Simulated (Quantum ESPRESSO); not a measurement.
# MgO, rock salt type, strained in the (001) plane, stepped through biaxial strain in the plane, part 4 of 5

Wanted: a table for MgO, rock salt type, strained in the (001) plane against biaxial strain in the plane, and what can be fitted to it.

Quantum ESPRESSO 7.5; plane-wave DFT, PBE, GBRV ultrasoft pseudopotentials.

So far. Step 2 (Variable-cell relaxation of the reference):  The last row is no step: it is a fresh SCF in the final cell with a new plane-wave basis, +0 meV from the row before. Step 3 (Variable-cell relaxation, -4 %):  The last row is no step: it is a fresh SCF in the final cell with a new plane-wave basis, -2 meV from the row before.

### 6. Relaxing cell and ions, -3 %

m1.relax.in reads:

```
&control
  prefix = 'm1.relax'
  outdir = './out'
  pseudo_dir = './pseudo'
  nstep = 40
  forc_conv_thr = 0.001
  calculation = 'vc-relax'
/
&system
  ibrav = 0
  nat = 4
  ntyp = 2
  ecutwfc = 50
  ecutrho = 250
  occupations = 'fixed'
/
&electrons
  conv_thr = 1e-10
  mixing_beta = 0.6
  electron_maxstep = 120
/
&ions
/
&cell
  cell_dofree = 'z'
  press_conv_thr = 0.3
/
ATOMIC_SPECIES
  Mg  24.3050  mg_pbe_v1.4.uspp.F.UPF
  O   15.9990  o_pbe_v1.2.uspp.F.UPF
CELL_PARAMETERS angstrom
  2.91719660751000 0.00000000000000 0.00000000000000
  0.00000000000000 2.91719660751000 0.00000000000000
  0.00000000000000 0.00000000000000 4.25313238300000
ATOMIC_POSITIONS crystal
  Mg  0.000000000000 0.000000000000 0.000000000000
  O   0.500000000000 0.500000000000 0.000000000000
  Mg  0.500000000000 0.500000000000 0.500000000000
  O   0.000000000000 0.000000000000 0.500000000000
K_POINTS automatic
  8 8 6 0 0 0
```

Command:

```console
> OMP_NUM_THREADS=1 mpirun -n 4 pw.x -nk 4 -in m1.relax.in > m1.relax.out
```

What it wrote:

```text
[banner, memory and clock lines left out]
Program PWSCF v.7.5 starts
[...]
Message from routine setup:
[...]
number of electrons       =        32.00
     number of Kohn-Sham states=           16
     kinetic-energy cutoff     =      50.0000  Ry
     charge density cutoff     =     250.0000  Ry
[...]
number of k points=    60
[...]
Dense  grid:    16241 G-vectors     FFT dimensions: (  27,  27,  45)
[...]
Starting wfcs are   18 randomized atomic wfcs
[...]
estimated scf accuracy    <       0.79403218 Ry
[...]
estimated scf accuracy    <       0.31896827 Ry
[...]
estimated scf accuracy    <       0.00611079 Ry
[...]
estimated scf accuracy    <       0.00156484 Ry
[...]
estimated scf accuracy    <       0.00018771 Ry
[...]
estimated scf accuracy    <       0.00000505 Ry
[...]
estimated scf accuracy    <       0.00000618 Ry
[...]
estimated scf accuracy    <          9.1E-09 Ry
[...]
estimated scf accuracy    <       0.00000005 Ry
[...]
estimated scf accuracy    <          1.4E-10 Ry
[...]
estimated scf accuracy    <          5.2E-10 Ry
[...]
highest occupied level (ev):     8.2509
!    total energy              =    -315.74120429 Ry
     estimated scf accuracy    <          2.0E-11 Ry
[...]
one-electron contribution =    -170.79637206 Ry
     hartree contribution      =      95.60900300 Ry
     xc contribution           =     -49.05492579 Ry
     ewald contribution        =    -191.49890944 Ry
     convergence has been achieved in  12 iterations
[...]
Total force =     0.000000     Total SCF correction =     0.000000
[...]
estimated scf accuracy    <       0.00002486 Ry
[...]
estimated scf accuracy    <       0.00000265 Ry
[...]
estimated scf accuracy    <       0.00000003 Ry
[...]
estimated scf accuracy    <          7.5E-09 Ry
[...]
estimated scf accuracy    <          7.1E-10 Ry
[...]
highest occupied level (ev):     8.1392
!    total energy              =    -315.74191077 Ry
     estimated scf accuracy    <          1.3E-11 Ry
[...]
one-electron contribution =    -171.83727445 Ry
     hartree contribution      =      95.96866477 Ry
     xc contribution           =     -49.03575709 Ry
     ewald contribution        =    -190.83754400 Ry
     convergence has been achieved in   6 iterations
[...]
Total force =     0.000000     Total SCF correction =     0.000000
[...]
estimated scf accuracy    <       0.00002770 Ry
[...]
estimated scf accuracy    <       0.00000296 Ry
[...]
estimated scf accuracy    <       0.00000004 Ry
[...]
estimated scf accuracy    <       0.00000001 Ry
[...]
estimated scf accuracy    <          2.4E-09 Ry
[...]
estimated scf accuracy    <          4.3E-11 Ry
[...]
estimated scf accuracy    <          7.9E-12 Ry
[...]
estimated scf accuracy    <          4.5E-12 Ry
[...]
highest occupied level (ev):     8.0201
!    total energy              =    -315.74219873 Ry
     estimated scf accuracy    <          3.3E-13 Ry
[...]
one-electron contribution =    -172.97025645 Ry
     hartree contribution      =      96.36539931 Ry
     xc contribution           =     -49.01602240 Ry
     ewald contribution        =    -190.12131920 Ry
     convergence has been achieved in   9 iterations
[...]
Total force =     0.000000     Total SCF correction =     0.000000
[...]
estimated scf accuracy    <       0.00000049 Ry
[...]
estimated scf accuracy    <       0.00000005 Ry
[...]
estimated scf accuracy    <          1.4E-09 Ry
[...]
estimated scf accuracy    <          2.4E-10 Ry
[...]
estimated scf accuracy    <          3.1E-11 Ry
[...]
highest occupied level (ev):     8.0043
!    total energy              =    -315.74220317 Ry
     estimated scf accuracy    <          3.6E-13 Ry
[...]
one-electron contribution =    -173.12288883 Ry
     hartree contribution      =      96.41924239 Ry
     xc contribution           =     -49.01344735 Ry
     ewald contribution        =    -190.02510938 Ry
     convergence has been achieved in   6 iterations
[...]
Total force =     0.000000     Total SCF correction =     0.000000
[...]
number of electrons       =        32.00
     number of Kohn-Sham states=           16
     kinetic-energy cutoff     =      50.0000  Ry
     charge density cutoff     =     250.0000  Ry
[...]
number of k points=    60
[...]
Dense  grid:    16697 G-vectors     FFT dimensions: (  27,  27,  45)
[...]
Starting wfcs are   18 randomized atomic wfcs
[...]
estimated scf accuracy    <       0.75714761 Ry
[...]
estimated scf accuracy    <       0.28725572 Ry
[...]
estimated scf accuracy    <       0.00533635 Ry
[...]
estimated scf accuracy    <       0.00152271 Ry
[...]
estimated scf accuracy    <       0.00039927 Ry
[...]
estimated scf accuracy    <       0.00000661 Ry
[...]
estimated scf accuracy    <       0.00000174 Ry
[...]
estimated scf accuracy    <       0.00000001 Ry
[...]
estimated scf accuracy    <       0.00000003 Ry
[...]
estimated scf accuracy    <          8.4E-10 Ry
[...]
estimated scf accuracy    <          3.0E-10 Ry
[...]
highest occupied level (ev):     8.0043
!    total energy              =    -315.74231885 Ry
     estimated scf accuracy    <          1.9E-13 Ry
[...]
one-electron contribution =    -173.12285713 Ry
     hartree contribution      =      96.41908834 Ry
     xc contribution           =     -49.01344068 Ry
     ewald contribution        =    -190.02510938 Ry
     convergence has been achieved in  12 iterations
[...]
Total force =     0.000000     Total SCF correction =     0.000000
[...]
```

Run time: 15 s. Hardware: 4 MPI ranks of AMD EPYC 9R14 (Zen 4), shared host; peak memory 0.34 GiB.

Step by step:

| step | energy less that of the first step (eV) | largest force (eV/Å) | volume (Å³) |
| --- | --- | --- | --- |
| 1 | 0.0000 | 0.0000 | 36.19 |
| 2 | -0.0096 | 0.0000 | 36.55 |
| 3 | -0.0135 | 0.0000 | 36.93 |
| 4 | -0.0136 | 0.0000 | 36.98 |
| 5 | -0.0152 | 0.0000 | 36.98 |

| conventional cell, symmetrised | before | after | change |
| --- | --- | --- | --- |
| a (Å) | 2.917 | 2.917 | +0.0 % |
| b (Å) | 2.917 | 2.917 | +0.0 % |
| c (Å) | 4.253 | 4.346 | +2.2 % |
| volume (Å³/atom) | 9.05 | 9.25 | +2.2 % |

Final coordinates:

```xyz
4
Lattice="2.9172 0.0000 0.0000 0.0000 2.9172 0.0000 0.0000 0.0000 4.3457" Properties=species:S:1:pos:R:3 pbc="T T T"
Mg    0.0000    0.0000    0.0000
O     1.4586    1.4586    0.0000
Mg    1.4586    1.4586    2.1728
O     0.0000    0.0000    2.1728
```

 The last row is no step: it is a fresh SCF in the final cell with a new plane-wave basis, -2 meV from the row before.

Numbers from this step:

```
free energy                    : -4295.8931 eV
valence top, on the run's zero : 8.004 eV
```

### 7. SCF with pw.x, -3 %

m1.scf.in reads:

```
&control
  prefix = 'm1.scf'
  outdir = './out'
  pseudo_dir = './pseudo'
  calculation = 'scf'
  tprnfor = .true.
/
&system
  ibrav = 0
  nat = 4
  ntyp = 2
  ecutwfc = 40
  ecutrho = 200
  occupations = 'fixed'
  nbnd = 20
/
&electrons
  conv_thr = 1e-09
  mixing_beta = 0.6
  electron_maxstep = 120
/
ATOMIC_SPECIES
  Mg  24.3050  mg_pbe_v1.4.uspp.F.UPF
  O   15.9990  o_pbe_v1.2.uspp.F.UPF
CELL_PARAMETERS angstrom
  2.91719660800000 0.00000000000000 0.00000000000000
  0.00000000000000 2.91719660800000 0.00000000000000
  0.00000000000000 0.00000000000000 4.34569361600000
ATOMIC_POSITIONS crystal
  Mg  0.000000000000 0.000000000000 0.000000000000
  O   0.500000000000 0.500000000000 0.000000000000
  Mg  0.500000000000 0.500000000000 0.500000000000
  O   0.000000000000 0.000000000000 0.500000000000
K_POINTS automatic
  8 8 6 0 0 0
```

Command:

```console
> OMP_NUM_THREADS=1 mpirun -n 4 pw.x -nk 4 -in m1.scf.in > m1.scf.out
```

What it wrote:

```text
[banner, memory and clock lines left out]
Program PWSCF v.7.5 starts
[...]
Message from routine setup:
[...]
number of electrons       =        32.00
     number of Kohn-Sham states=           20
     kinetic-energy cutoff     =      40.0000  Ry
     charge density cutoff     =     200.0000  Ry
[...]
number of k points=    60
[...]
Dense  grid:    11989 G-vectors     FFT dimensions: (  25,  25,  40)
[...]
Starting wfcs are   18 randomized atomic wfcs +    2 random wfcs
[...]
estimated scf accuracy    <       0.76316211 Ry
[...]
estimated scf accuracy    <       0.33323267 Ry
[...]
estimated scf accuracy    <       0.00522679 Ry
[...]
estimated scf accuracy    <       0.00030507 Ry
[...]
estimated scf accuracy    <       0.00001476 Ry
[...]
estimated scf accuracy    <       0.00000090 Ry
[...]
estimated scf accuracy    <       0.00000009 Ry
[...]
estimated scf accuracy    <          1.7E-09 Ry
[...]
estimated scf accuracy    <          1.2E-09 Ry
[...]
highest occupied, lowest unoccupied level (ev):     8.0047   12.7944
!    total energy              =    -315.74127739 Ry
     estimated scf accuracy    <          1.9E-12 Ry
[...]
one-electron contribution =    -173.12657083 Ry
     hartree contribution      =      96.42466214 Ry
     xc contribution           =     -49.01425934 Ry
     ewald contribution        =    -190.02510936 Ry
     convergence has been achieved in  10 iterations
[...]
Total force =     0.000000     Total SCF correction =     0.000000
[...]
```

Wall time 4.3 s (4 MPI ranks); peak memory 0.29 GiB; 16 s of CPU time.

Numbers from this step:

- free energy: -4295.8789 eV
- valence top, on the run's zero: 8.005 eV
- conduction bottom, on the run's zero: 12.79 eV
- gap by band count: 4.790 eV

### 8. Complex bands with pwcond.x, -3 %

m1.cbs.in reads:

```
&inputcond
  outdir = './out'
  prefixl = 'm1.scf'
  band_file = 'm1.cbs'
  ikind = 0
  ewind = 4.0
  epsproj = 1e-05
  nz1 = 7
  energy0 = 7.05
  denergy = -0.15
/
3
  0.00000000 0.00000000 1.00000000
  0.50000000 0.00000000 1.00000000
  0.50000000 0.50000000 1.00000000
55
```

Command:

```console
> OMP_NUM_THREADS=1 mpirun -n 4 pwcond.x -in m1.cbs.in > m1.cbs.out
```

What it wrote:

```text
[banner, memory and clock lines left out]
Program PWCOND v.7.5 starts
[citation notice left out]

[...]
./out/m1.scf.save/

     IMPORTANT: XC functional enforced from input :
     Exchange-correlation= PBE
                           (   1   4   3   4   0   0   0)
     Any further DFT definition will be discarded
     Please, verify this is what you really want

     Check: negative core charge=   -0.000003
     Reading collected, re-writing distributed wavefunctions

===== INPUT FILE containing the left lead =====

     GEOMETRY:

[...]
0.3570603  -0.0000000   6.9000000
 Left moving states:
   k1(2pi/a)   k2(2pi/a)   E-Ef (eV)
  -0.3570606  -0.0000000   6.9000000
[... further energies and points left out ...]
---  E-Ef =   -0.9000000  k =    0.5000000   0.5000000
---  ie =         54  ik =          3
 Nchannels of the left tip =            0
 Right moving states:
   k1(2pi/a)   k2(2pi/a)   E-Ef (eV)
 Left moving states:
   k1(2pi/a)   k2(2pi/a)   E-Ef (eV)

---  E-Ef =   -1.0500000  k =    0.5000000   0.5000000
---  ie =         55  ik =          3
 Nchannels of the left tip =            0
 Right moving states:
   k1(2pi/a)   k2(2pi/a)   E-Ef (eV)
 Left moving states:
   k1(2pi/a)   k2(2pi/a)   E-Ef (eV)

[...]
```

Wall time 18 s (4 MPI ranks); peak memory 0.24 GiB.

K across = (0, 0) in the cell's reciprocal vectors; values within 0.0025 1/Å of each other count once, columns are sorted by size at each energy, a dash where no further value was kept. Table of Im kz of the slowest decaying states by energy, zero at the highest filled level of the SCF mesh:

| energy (eV) | decay 1 (Å⁻¹) | decay 2 (Å⁻¹) | decay 3 (Å⁻¹) |
| --- | --- | --- | --- |
| -1.05 | 1.10 | 1.68 | 2.11 |
| 0.00 | 0.014 | 0.227 | 1.08 |
| 1.05 | 0.273 | 0.695 | 1.06 |
| 1.95 | 0.32 | 0.836 | 1.03 |
| 3.00 | 0.311 | 0.924 | 0.988 |
| 4.05 | 0.231 | 0.941 | 0.971 |
| 4.95 | 0.895 | 0.991 | 1.10 |
| 6.00 | 0.833 | 0.969 | 0.997 |
| 7.05 | 0.758 | 0.811 | 0.99 |

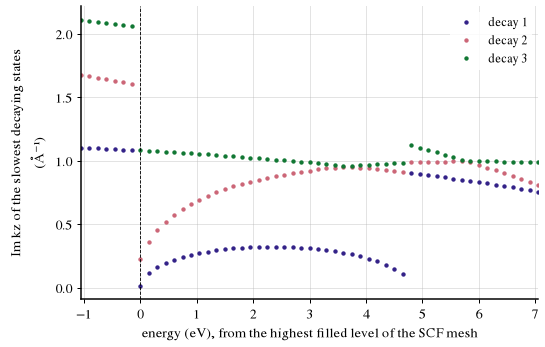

Im kz of the slowest decaying states, plotted against energy.

### 9. Relaxing cell and ions, 3 %

m7.relax.in reads:

```
&control
  prefix = 'm7.relax'
  outdir = './out'
  pseudo_dir = './pseudo'
  nstep = 40
  forc_conv_thr = 0.001
  calculation = 'vc-relax'
/
&system
  ibrav = 0
  nat = 4
  ntyp = 2
  ecutwfc = 50
  ecutrho = 250
  occupations = 'fixed'
/
&electrons
  conv_thr = 1e-10
  mixing_beta = 0.6
  electron_maxstep = 120
/
&ions
/
&cell
  cell_dofree = 'z'
  press_conv_thr = 0.3
/
ATOMIC_SPECIES
  Mg  24.3050  mg_pbe_v1.4.uspp.F.UPF
  O   15.9990  o_pbe_v1.2.uspp.F.UPF
CELL_PARAMETERS angstrom
  3.09764175849000 0.00000000000000 0.00000000000000
  0.00000000000000 3.09764175849000 0.00000000000000
  0.00000000000000 0.00000000000000 4.25313238300000
ATOMIC_POSITIONS crystal
  Mg  0.000000000000 0.000000000000 0.000000000000
  O   0.500000000000 0.500000000000 0.000000000000
  Mg  0.500000000000 0.500000000000 0.500000000000
  O   0.000000000000 0.000000000000 0.500000000000
K_POINTS automatic
  8 8 6 0 0 0
```

Command:

```console
> OMP_NUM_THREADS=1 mpirun -n 4 pw.x -nk 4 -in m7.relax.in > m7.relax.out
```

What it wrote:

```text
[banner, memory and clock lines left out]
Program PWSCF v.7.5 starts
[...]
Message from routine setup:
[...]
number of electrons       =        32.00
     number of Kohn-Sham states=           16
     kinetic-energy cutoff     =      50.0000  Ry
     charge density cutoff     =     250.0000  Ry
[...]
number of k points=    60
[...]
Dense  grid:    18353 G-vectors     FFT dimensions: (  30,  30,  45)
[...]
Starting wfcs are   18 randomized atomic wfcs
[...]
estimated scf accuracy    <       0.80420792 Ry
[...]
estimated scf accuracy    <       0.42346598 Ry
[...]
estimated scf accuracy    <       0.00643281 Ry
[...]
estimated scf accuracy    <       0.00231639 Ry
[...]
estimated scf accuracy    <       0.00033849 Ry
[...]
estimated scf accuracy    <       0.00001013 Ry
[...]
estimated scf accuracy    <       0.00000523 Ry
[...]
estimated scf accuracy    <       0.00000040 Ry
[...]
estimated scf accuracy    <          2.5E-09 Ry
[...]
estimated scf accuracy    <       0.00000003 Ry
[...]
estimated scf accuracy    <          7.6E-09 Ry
[...]
highest occupied level (ev):     6.8264
!    total energy              =    -315.74306257 Ry
     estimated scf accuracy    <          1.7E-11 Ry
[...]
one-electron contribution =    -182.46132308 Ry
     hartree contribution      =      99.51870866 Ry
     xc contribution           =     -48.80917964 Ry
     ewald contribution        =    -183.99126850 Ry
     convergence has been achieved in  12 iterations
[...]
Total force =     0.000000     Total SCF correction =     0.000000
[...]
estimated scf accuracy    <       0.00002034 Ry
[...]
estimated scf accuracy    <       0.00000234 Ry
[...]
estimated scf accuracy    <       0.00000031 Ry
[...]
estimated scf accuracy    <          6.2E-09 Ry
[...]
estimated scf accuracy    <          8.3E-10 Ry
[...]
highest occupied level (ev):     6.9279
!    total energy              =    -315.74370184 Ry
     estimated scf accuracy    <          4.4E-11 Ry
[...]
one-electron contribution =    -181.69893976 Ry
     hartree contribution      =      99.27166295 Ry
     xc contribution           =     -48.82744635 Ry
     ewald contribution        =    -184.48897868 Ry
     convergence has been achieved in   6 iterations
[...]
Total force =     0.000000     Total SCF correction =     0.000000
[...]
estimated scf accuracy    <       0.00002628 Ry
[...]
estimated scf accuracy    <       0.00000312 Ry
[...]
estimated scf accuracy    <       0.00000052 Ry
[...]
estimated scf accuracy    <          6.7E-09 Ry
[...]
estimated scf accuracy    <          1.2E-09 Ry
[...]
estimated scf accuracy    <          6.1E-11 Ry
[...]
estimated scf accuracy    <          1.5E-11 Ry
[...]
estimated scf accuracy    <          6.6E-12 Ry
[...]
highest occupied level (ev):     7.0413
!    total energy              =    -315.74396461 Ry
     estimated scf accuracy    <          2.4E-13 Ry
[...]
one-electron contribution =    -180.87022225 Ry
     hartree contribution      =      99.00778457 Ry
     xc contribution           =     -48.84835130 Ry
     ewald contribution        =    -185.03317563 Ry
     convergence has been achieved in   9 iterations
[...]
Total force =     0.000000     Total SCF correction =     0.000000
[...]
estimated scf accuracy    <       0.00000002 Ry
[...]
estimated scf accuracy    <          2.8E-09 Ry
[...]
estimated scf accuracy    <          5.5E-10 Ry
[...]
estimated scf accuracy    <          5.4E-12 Ry
[...]
estimated scf accuracy    <          1.1E-12 Ry
[...]
highest occupied level (ev):     7.0445
!    total energy              =    -315.74396480 Ry
     estimated scf accuracy    <          1.5E-14 Ry
[...]
one-electron contribution =    -180.84670770 Ry
     hartree contribution      =      99.00037429 Ry
     xc contribution           =     -48.84896255 Ry
     ewald contribution        =    -185.04866885 Ry
     convergence has been achieved in   6 iterations
[...]
Total force =     0.000000     Total SCF correction =     0.000000
[...]
number of electrons       =        32.00
     number of Kohn-Sham states=           16
     kinetic-energy cutoff     =      50.0000  Ry
     charge density cutoff     =     250.0000  Ry
[...]
number of k points=    60
[...]
Dense  grid:    18095 G-vectors     FFT dimensions: (  30,  30,  40)
[...]
Starting wfcs are   18 randomized atomic wfcs
[...]
estimated scf accuracy    <       0.76027541 Ry
[...]
estimated scf accuracy    <       0.34425245 Ry
[...]
estimated scf accuracy    <       0.00551254 Ry
[...]
estimated scf accuracy    <       0.00193350 Ry
[...]
estimated scf accuracy    <       0.00052800 Ry
[...]
estimated scf accuracy    <       0.00000702 Ry
[...]
estimated scf accuracy    <       0.00000419 Ry
[...]
estimated scf accuracy    <       0.00000071 Ry
[...]
estimated scf accuracy    <       0.00000003 Ry
[...]
estimated scf accuracy    <          4.7E-09 Ry
[...]
estimated scf accuracy    <          5.6E-10 Ry
[...]
estimated scf accuracy    <          2.3E-11 Ry
[...]
estimated scf accuracy    <          3.3E-12 Ry
[...]
highest occupied level (ev):     7.0445
!    total energy              =    -315.74386944 Ry
     estimated scf accuracy    <          2.5E-13 Ry
[...]
one-electron contribution =    -180.84682936 Ry
     hartree contribution      =      99.00059793 Ry
     xc contribution           =     -48.84896917 Ry
     ewald contribution        =    -185.04866885 Ry
     convergence has been achieved in  14 iterations
[...]
Total force =     0.000000     Total SCF correction =     0.000000
[...]
```

The job ended after 21 s (4 MPI ranks; peak memory 0.35 GiB).

The steps of the relaxation:

| step | energy less that of the first step (eV) | largest force (eV/Å) | volume (Å³) |
| --- | --- | --- | --- |
| 1 | 0.0000 | 0.0000 | 40.81 |
| 2 | -0.0087 | 0.0000 | 40.46 |
| 3 | -0.0123 | 0.0000 | 40.07 |
| 4 | -0.0123 | 0.0000 | 40.06 |
| 5 | -0.0110 | 0.0000 | 40.06 |

| conventional cell, symmetrised | before | after | change |
| --- | --- | --- | --- |
| a (Å) | 3.098 | 3.098 | -0.0 % |
| b (Å) | 3.098 | 3.098 | -0.0 % |
| c (Å) | 4.253 | 4.175 | -1.8 % |
| volume (Å³/atom) | 10.20 | 10.02 | -1.8 % |

The relaxed structure:

```cif
data_structure
_symmetry_space_group_name_H-M 'P 1'
_symmetry_Int_Tables_number 1
_cell_length_a 3.0976
_cell_length_b 3.0976
_cell_length_c 4.1751
_cell_angle_alpha 90.000
_cell_angle_beta 90.000
_cell_angle_gamma 90.000
_cell_volume 40.06
loop_
_atom_site_label
_atom_site_type_symbol
_atom_site_fract_x
_atom_site_fract_y
_atom_site_fract_z
_atom_site_occupancy
Mg1 Mg 0.00000 0.00000 0.00000 1
O2 O 0.50000 0.50000 0.00000 1
Mg3 Mg 0.50000 0.50000 0.50000 1
O4 O 0.00000 0.00000 0.50000 1
```

 The last row is no step: it is a fresh SCF in the final cell with a new plane-wave basis, +1 meV from the row before.

Numbers from this step:

- free energy: -4295.9142 eV
- valence top, on the run's zero: 7.045 eV

(Part 4 of 5 ends here.)

[Logs are printed without paths, hosts, clocks, repeated set-up lines and the standing remarks that a program may print on its own settings, such as how far it seeks lower states.]

[Hosts, paths, dates, database ids (printed as entryN), source tags and the programs' standing remarks are cut or masked in the printed files.]

[Maps of the electrostatic potential energy from the unnamed code leave out the sawtooth potential of an applied field or a dipole correction, so their vacuum need not be flat; planar profiles and work functions include it.]
